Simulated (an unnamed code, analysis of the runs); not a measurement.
# Conductance against length: SiH2(OSiH2)1 chain with thiolate ends, between Au (111) faces with adatoms, and longer members, part 2 of 4

Aim: the decay constant of the conductance with molecular length.

unnamed code; DFT PBE, plane waves, PAW; relaxation of a junction, electrodes held but for their tips (the session's first sound run).

So far: The starting structure; Relaxing the junction, 56 atoms, molecule siloxane 1, thiolate ends, units 1.

## 2. Relaxing the junction, 56 atoms, molecule siloxane 1, thiolate ends, units 1 (continued)

Relaxation path:

```
step  energy less that of the first step (eV)  largest force component (eV/Å)
   1                                   0.0000                          0.2618
   2                                  -0.0692                          0.4415
   3                                  -0.1134                          0.1411
   4                                  -0.1464                          0.1383
   5                                  -0.1624                          0.2697
   6                                  -0.1723                          0.3305
   7                                  -0.1801                          0.3010
   8                                  -0.1864                          0.1943
   9                                  -0.1919                          0.1674
  10                                  -0.1942                          0.1025
  11                                  -0.1955                          0.0599
  12                                  -0.1964                          0.0239
```

Forces are held to the 2 operations that the run works with; a distortion that breaks them can't arise in this run.

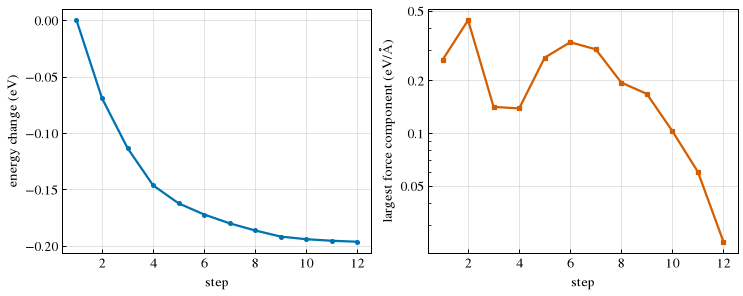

Energy and largest force along the relaxation.

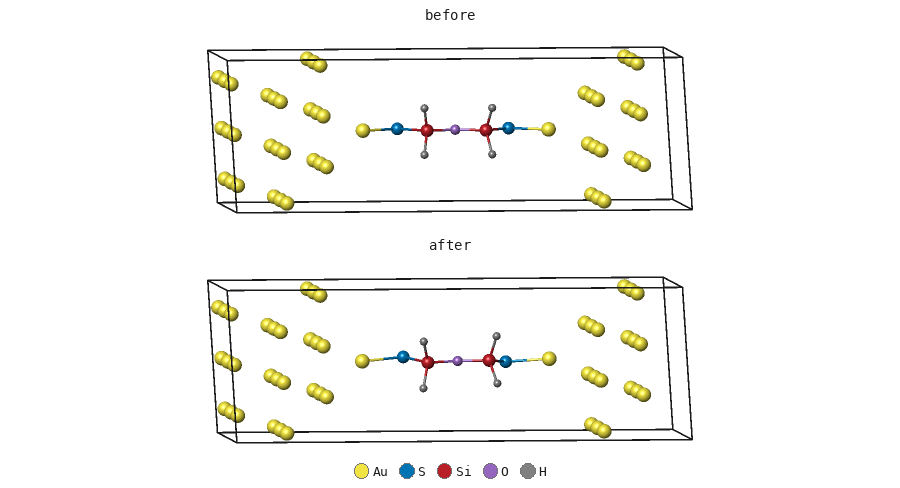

Before and after, at one scale.

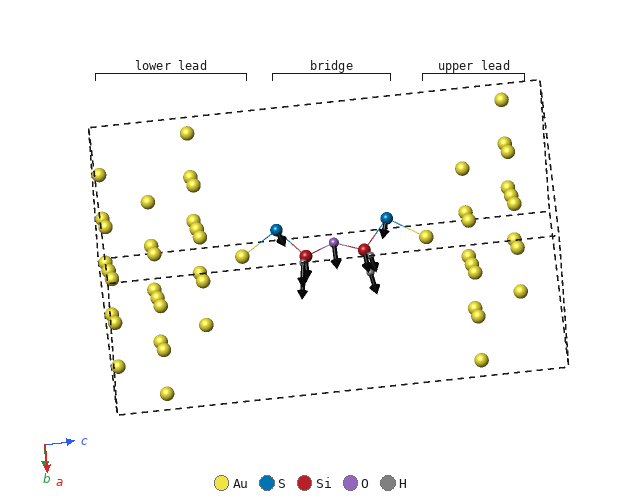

Displacements in the relaxation, exaggerated; the longest in the cell stands for 1.13 Å.

The atoms that moved most (Å):

```
atom     dx      dy      dz  length
 O31  1.128   0.000   0.000   1.128
 H35  1.005   0.113  -0.152   1.023
 H37  1.005  -0.113   0.152   1.023
Si32  0.921  -0.045   0.062   0.924
Si30  0.921   0.045  -0.062   0.924
 H36  0.770  -0.131   0.141   0.793
 H34  0.770   0.131  -0.141   0.793
 S33  0.710   0.141  -0.229   0.759
```

This step gave:

| Quantity | Value |
| --- | --- |
| energy at zero smearing | -621719.1240 eV |

The largest force component on a free atom ends at 0.024 eV/Å, under the limit of 0.05. The apex atoms end 9.76 Å apart, and their nearest bridge atoms lie at 2.29 Å (Au–S) and 2.29 Å (Au–S).

## 3. Transmission, 56 atoms, molecule siloxane 1, thiolate ends, units 1

This step: DFT PBE, plane waves, PAW; transmission of a junction between electrodes (unnamed code).

The cell is now read as a scatterer between two semi-infinite leads, named by two sites one period apart. The scattering states in its self-consistent potential are matched to the leads' states at each energy. A mesh across the current samples the surface zone of the faces.

input.yaml

```yaml
crystal:
  lattice:
    - [8.8246926292, 0.0, 0.0]
    - [4.4123463146, 7.6424079975, 0.0]
    - [0.0, 0.0, 23.7647266766]
  atoms:
    - { symbol: Au, position: [0.8333333335, 0.833333333, 0.0] }
    - { symbol: Au, position: [0.833333333, 0.166666667, 0.0] }
    - { symbol: Au, position: [0.833333333, 0.5, 0.0] }
    - { symbol: Au, position: [0.166666667, 0.833333333, 0.0] }
    - { symbol: Au, position: [0.1666666665, 0.166666667, 0.0] }
    - { symbol: Au, position: [0.166666667, 0.5, 0.0] }
    - { symbol: Au, position: [0.5, 0.833333333, 0.0] }
    - { symbol: Au, position: [0.5, 0.166666667, 0.0] }
    - { symbol: Au, position: [0.5, 0.5, 0.0] }
    - { symbol: Au, position: [0.9444444445, 0.944444444, 0.10106479] }
    - { symbol: Au, position: [0.944444444, 0.277777778, 0.10106479] }
    - { symbol: Au, position: [0.9444444445, 0.611111111, 0.10106479] }
    - { symbol: Au, position: [0.277777778, 0.944444444, 0.10106479] }
    - { symbol: Au, position: [0.277777778, 0.277777778, 0.10106479] }
    - { symbol: Au, position: [0.277777778, 0.611111111, 0.10106479] }
    - { symbol: Au, position: [0.6111111115, 0.944444444, 0.10106479] }
    - { symbol: Au, position: [0.611111111, 0.277777778, 0.10106479] }
    - { symbol: Au, position: [0.611111111, 0.611111111, 0.10106479] }
    - { symbol: Au, position: [0.0555555555, 0.055555556, 0.202129581] }
    - { symbol: Au, position: [0.0555555555, 0.388888889, 0.202129581] }
    - { symbol: Au, position: [0.055555556, 0.722222222, 0.202129581] }
    - { symbol: Au, position: [0.3888888885, 0.055555556, 0.202129581] }
    - { symbol: Au, position: [0.388888889, 0.388888889, 0.202129581] }
    - { symbol: Au, position: [0.388888889, 0.722222222, 0.202129581] }
    - { symbol: Au, position: [0.722222222, 0.055555556, 0.202129581] }
    - { symbol: Au, position: [0.722222222, 0.388888889, 0.202129581] }
    - { symbol: Au, position: [0.722222222, 0.722222222, 0.202129581] }
    - { symbol: Au, position: [0.5013398902, 0.5040994674, 0.2946704829] }
    - { symbol: S, position: [0.4445414088, 0.481583672, 0.3874311489] }
    - { symbol: Si, position: [0.6418866129, 0.5059271326, 0.4327215953] }
    - { symbol: O, position: [0.6013668783, 0.5, 0.5] }
    - { symbol: Si, position: [0.6478137455, 0.4940728674, 0.5672784047] }
    - { symbol: S, position: [0.4261250809, 0.518416328, 0.6125688511] }
    - { symbol: H, position: [0.6332491693, 0.6754786283, 0.4196441464] }
    - { symbol: H, position: [0.8194326415, 0.3565196978, 0.4192111267] }
    - { symbol: H, position: [0.8087277976, 0.3245213717, 0.5803558536] }
    - { symbol: H, position: [0.6759523393, 0.6434803022, 0.5807888733] }
    - { symbol: Au, position: [0.5054393576, 0.4959005326, 0.7053295171] }
    - { symbol: Au, position: [0.277777778, 0.277777778, 0.797870419] }
    - { symbol: Au, position: [0.277777778, 0.611111111, 0.797870419] }
    - { symbol: Au, position: [0.277777778, 0.944444444, 0.797870419] }
    - { symbol: Au, position: [0.611111111, 0.277777778, 0.797870419] }
    - { symbol: Au, position: [0.611111111, 0.611111111, 0.797870419] }
    - { symbol: Au, position: [0.6111111115, 0.944444444, 0.797870419] }
    - { symbol: Au, position: [0.944444444, 0.277777778, 0.797870419] }
    - { symbol: Au, position: [0.9444444445, 0.611111111, 0.797870419] }
    - { symbol: Au, position: [0.9444444445, 0.944444444, 0.797870419] }
    - { symbol: Au, position: [0.388888889, 0.388888889, 0.89893521] }
    - { symbol: Au, position: [0.388888889, 0.722222222, 0.89893521] }
    - { symbol: Au, position: [0.3888888885, 0.055555556, 0.89893521] }
    - { symbol: Au, position: [0.722222222, 0.388888889, 0.89893521] }
    - { symbol: Au, position: [0.722222222, 0.722222222, 0.89893521] }
    - { symbol: Au, position: [0.722222222, 0.055555556, 0.89893521] }
    - { symbol: Au, position: [0.0555555555, 0.388888889, 0.89893521] }
    - { symbol: Au, position: [0.055555556, 0.722222222, 0.89893521] }
    - { symbol: Au, position: [0.0555555555, 0.055555556, 0.89893521] }
kpoints:
  mp_grid: { grid: [4, 4, 1] }
scf:
  occupations: { method: fermi_dirac, width: 0.1 }
hamiltonian:
  xc: pbe
output:
  transmission: { leads: [[47, 8]], e_range: [-1.0, 1.0], de: 0.05, kmesh: [4, 4] }
  dos: { projected: true, e_range: [-5, 4] }
  write_potential: true
  write_density: true
  volumetric_format: npy
```

Command:

```sh
$ dft run input.yaml --threads 16 --pin off --max-ram 61440MiB --backend cuda --events-out ev --progress --plain --runs-dir out
```

Numbers of over 12 decimals in the logs are rounded to 6 here.

Log:

```text
[...]
GPU FFT provider: cuFFT
GPU libraries: cuBLAS 13.8.1, cuFFT 12.4.0, cuSOLVER 12.3.2
[...]
Crystal: 56 atoms, lattice volume = 1602.738 Å³
Basis set: ecut = 420 eV, 31465 PW (Γ)
Bands: 554, of which v1, the nominal top of the filled ones, is band 462 counted from 1 (461 counted from 0)
Symmetry: 2 space group operations
[...]
k-points: 7 of 16 (time reversal used)
[...]
GPU buffer pool allocated for 576000 grid points (all kernels)
[...]
SCF iter   1: F=—  HF=-621721.795981 eV  |F-HF|=—  |Δ(HF+E_count)|=         —  Δρ=4.80e-3  dr2=8.71e0  ethr=1.77e-3  ⟨swp⟩=6.7  Hψ=15123  notcnv=0  defer=142
[...]
SCF iter  11: F=-621721.358534 eV  HF=-621721.358534 eV  |F-HF|=5.36e-9  |Δ(HF+E_count)|=   1.53e-8  Δρ=7.15e-7  dr2=1.07e-8  ethr=1.08e-11  ⟨swp⟩=13.3  Hψ=17522  notcnv=0
SCF 1 converged in 11 iterations: F = -621721.358534 eV  dr2 = 1.07e-8
[...]
transmission: 37 of 370 steps passed
transmission: 75 of 370 steps passed
[...]
transmission: 370 of 370 steps passed
WARN: The output density's exchange-correlation potential varies sharply where the density is thin. Do not read a vacuum level from v_tot or v_xc, or from such a field of the output density. On a cell that repeats whose density bears no net charge and no dipole along the vacuum's axis use v_es (v_loc + v_h of the components); under efield.dipole_correction with no amplitude use v_es + v_field, which holds any externa [...]
SCF converged after 11 iterations
Free energy (F): -621721.358534 eV
[...]
Internal energy: -621720.734772 eV  (E = F + TS)
E sigma→0 (E₀):  -621721.046653 eV
Entropy (-TS):   -0.623762 eV (-11.139 meV/atom)
Fermi energy:    7.993094 eV
[...]
--- Band table (eV; the first three rows and the last of 7) ---
  k-point 0: bands = [... 458 lower, 6.7798, 7.3868, 7.5228, 7.6121, 7.8511, 8.1280, 8.1485, 8.1644, ... 88 higher]
  k-point 1: bands = [... 458 lower, 7.4671, 7.5429, 7.6637, 7.7176, 7.7914, 7.8308, 7.8990, 8.6297, ... 88 higher]
  k-point 2: bands = [... 458 lower, 7.8563, 7.9581, 8.1188, 8.1848, 8.2241, 8.2421, 8.2480, 8.3858, ... 88 higher]
  k-point 6: bands = [... 458 lower, 7.8845, 7.9024, 8.0664, 8.2214, 8.2954, 8.3412, 8.6118, 8.7085, ... 88 higher]
--- Transmission ---
  basis      : 595 plane waves across, 37 finite elements along
  points     : 10, standing for a mesh of 4 x 4
  on the GPU : 10 of these points
  energies   : 41 from -1.000000 to 1.000000 eV about the Fermi level, 0.050000 eV apart; the leads are filled to 0.000000 eV, and channels, transmission and decay are at 0.000000 eV
  crystal 0  : Au9, at the sites [47, 8], period 2.4018 Å, over 12.01 Å; its Hamiltonian steps by up to 37.9 meV: too much for a lead, lay more layers or, if its atoms are ordered, name the step of that order
    offset         : up to 0.0000 Å between an atom of the period and one for which it stands
    channels       : 7.437500e0 a spin
    conductance    : none, the energies end too early or step too widely for 300 K: set another output.transmission.e_range or a lower de, or, where they end at an eighth of basis.ecutwfc, a higher one
  junction   : crystal 0 to crystal 0, 0.50 to 21.87 Å
    transmission   : 2.047378e-3 a spin
[...]
```

Run time: 61 s. Hardware: 1 × NVIDIA GB200 with 16 threads of Arm Neoverse V2, shared host; peak memory 16 GiB; 6.3 min of CPU time.

Numbers from this step:

* energy at zero smearing: -621721.0467 eV
* transmission at the energy nearest the Fermi level, one spin: 0.002047
* step of the lead's Hamiltonian: 37.9 meV
* channels of the bulk lead, one spin, mean over the mesh: 7.438

Table of transmission, one spin by energy, zero at the Fermi level:

```
energy (eV)  transmission, one spin
     -1.000                  0.0186
     -0.800                 0.00776
     -0.600                 0.00537
     -0.400                  0.0797
     -0.200                 0.00686
     -0.100                  0.0176
      0.000                 0.00205
      0.200                 0.00140
      0.400                  0.0140
      0.600                  7.0e-4
      0.800                  7.1e-4
      1.000                  7.8e-4
```

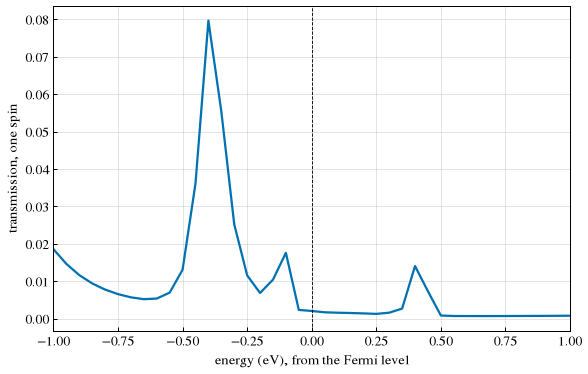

Transmission, one spin, plotted against energy.

Table of open channels of the lead, one spin by energy, zero at the Fermi level:

```
energy (eV)  open channels of the lead, one spin
     -1.000                                 5.69
     -0.850                                 5.69
     -0.700                                 5.69
     -0.550                                 5.81
     -0.400                                 5.81
     -0.250                                 7.31
     -0.100                                 7.69
      0.000                                 7.44
      0.100                                 7.69
      0.250                                 7.69
      0.400                                 7.31
      0.550                                 7.31
      0.700                                 7.31
      0.850                                 7.31
      1.000                                 7.31
```

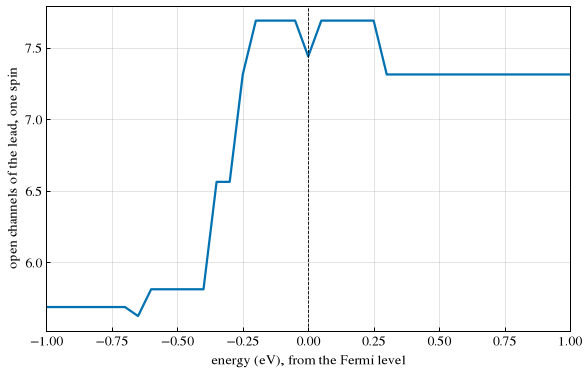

Open channels of the lead, one spin against energy.

The planar mean of the electrostatic potential energy, less the Fermi level oscillates, so the rows of the table below give means over windows of 2.5 Å about each position, cut where the curve ends. Its maxima inside the range that stand out by 2 % of the span (Å: eV): 1.3: 0.574, 3.7: 0.798, 8.2: 5.20, 12.5: 5.20, 15.6: 5.20, 20.2: 0.965, 22.6: 0.956. Its minima: 2.4: -16.2, 4.8: -15.9, 10.0: 2.86, 13.7: 2.92, 19.0: -15.9, 21.4: -16.2.

Table of planar mean of the electrostatic potential energy, less the Fermi level by z; means over each step:

```
z (Å)  planar mean of the electrostatic potential energy, less the Fermi level (eV)
  0.0                                                                         -7.44
  2.5                                                                         -7.48
  5.0                                                                         -6.85
  7.5                                                                          3.98
 10.0                                                                          3.84
 12.5                                                                          4.51
 15.0                                                                          4.21
 17.5                                                                        -0.232
 20.0                                                                         -8.00
 22.5                                                                         -7.68
```

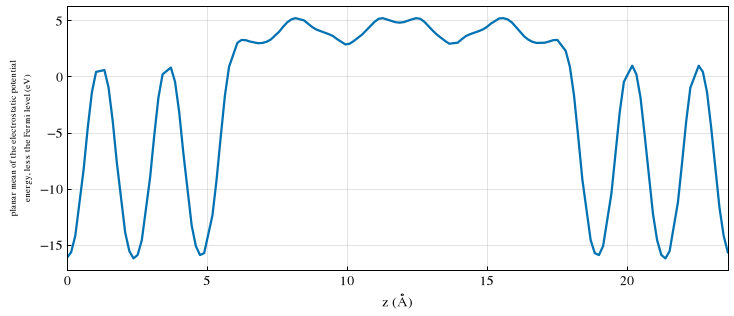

Planar mean of the electrostatic potential energy, less the Fermi level against z.

The transmission at the computed energy nearest the Fermi level is 0.00205. The value hangs on where a semilocal functional puts the molecule's levels, which is known only roughly. The lead's Hamiltonian steps by 37.9 meV, which the program calls too much for a lead.

## 4. Landauer integrals, 56 atoms

This step: Landauer integrals over the computed T(E), interpolated linearly between its energies (analysis of the runs above).

Conductance and thermopower are moments of T(E) over the thermal window; sliding the window along E stands for a gate that leaves T(E) rigid.

Numbers from this step:

```yaml
conductance_at_300_k_interpolated_from_t_e: 0.002851 G₀
thermopower_at_300_k: 100.0 μV/K
lorenz_number_over_l0: 1.455
```

T(E) held rigid; rough near sharp steps of T(E). Conductance at 300 K against shift of the leads' level:

```
shift of the leads' level (eV)  conductance at 300 K (G₀)
                        -0.650                    0.00564
                        -0.550                    0.00997
                        -0.450                     0.0399
                        -0.350                     0.0501
                        -0.250                     0.0163
                        -0.150                      0.011
                        -0.050                    0.00618
                         0.050                    0.00190
                         0.150                    0.00151
                         0.250                    0.00156
                         0.350                    0.00517
                         0.450                    0.00670
                         0.550                    0.00117
                         0.650                     7.0e-4
```

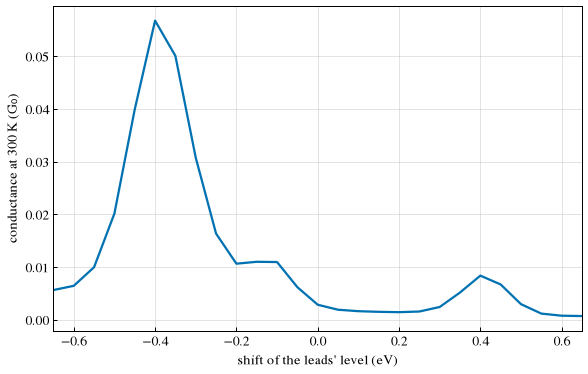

Conductance at 300 K against shift of the leads' level.

T(E) held rigid; rough near sharp steps of T(E). Thermopower at 300 K against shift of the leads' level:

```
shift of the leads' level (eV)  thermopower at 300 K (μV/K)
                        -0.650                        -7.57
                        -0.550                        -97.6
                        -0.450                        -70.2
                        -0.350                         40.6
                        -0.250                         88.5
                        -0.150                        -5.98
                        -0.050                          102
                         0.050                         47.4
                         0.150                         9.05
                         0.250                        -44.9
                         0.350                        -89.8
                         0.450                         65.1
                         0.550                          126
                         0.650                         10.1
```

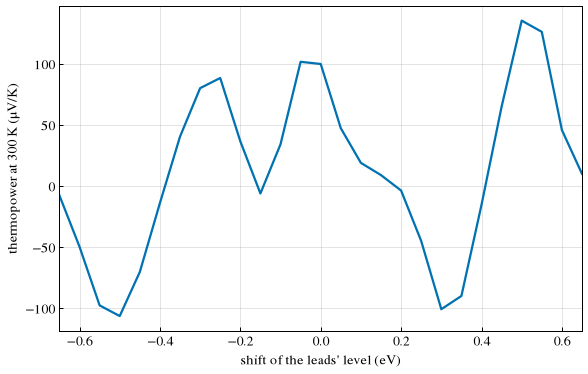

Thermopower at 300 K against shift of the leads' level.

The two levels move by half the bias each and T(E) is held rigid. Current from the zero-bias T(E) against bias:

```
bias (V)  current from the zero-bias T(E) (μA)
   0.000                                     0
   0.100                                0.0252
   0.200                                0.0659
   0.300                                 0.116
   0.400                                 0.162
   0.500                                 0.218
   0.600                                 0.314
   0.700                                 0.484
   0.800                                 0.726
   0.900                                 0.950
   1.000                                  1.08
   1.100                                  1.15
   1.200                                  1.18
   1.300                                  1.20
   1.400                                  1.23
```

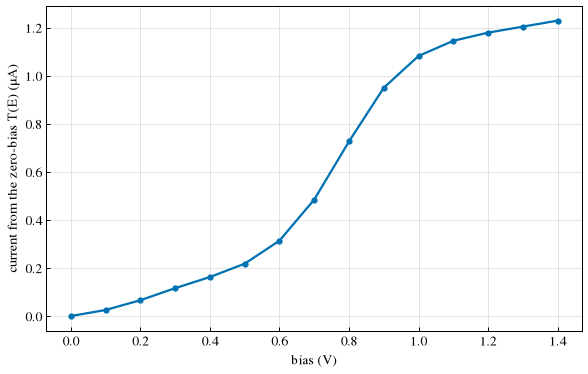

Current from the zero-bias T(E) against bias.

By hand, Mott's formula: S = −(π²k²T/3e) d ln T/dE, and π²k²T/3e = 7.33 μV/K × eV at 300 K. The computed T is 0.00233 at -0.050 eV and 0.00169 at +0.050 eV, so d ln T/dE ≈ -3.20 per eV and S ≈ 23.4 μV/K, against 100 from the integrals. The two differ since ln T is not straight over the thermal window.

The thermopower is 100 μV/K. The Lorenz ratio is 1.46, where the Wiedemann-Franz law gives 1. These values rest on a semilocal level alignment and on the mesh across the current. Moving the level by up to 0.1 eV either way gives 19 to 102 μV/K.

[end of part 2 of 4]

[Logs are printed without paths, hosts, clocks, repeated set-up lines and the standing remarks that a program may print on its own settings, such as how far it seeks lower states.]

[Hosts, paths, dates, database ids (printed as entryN), source tags and the programs' standing remarks are cut or masked in the printed files.]
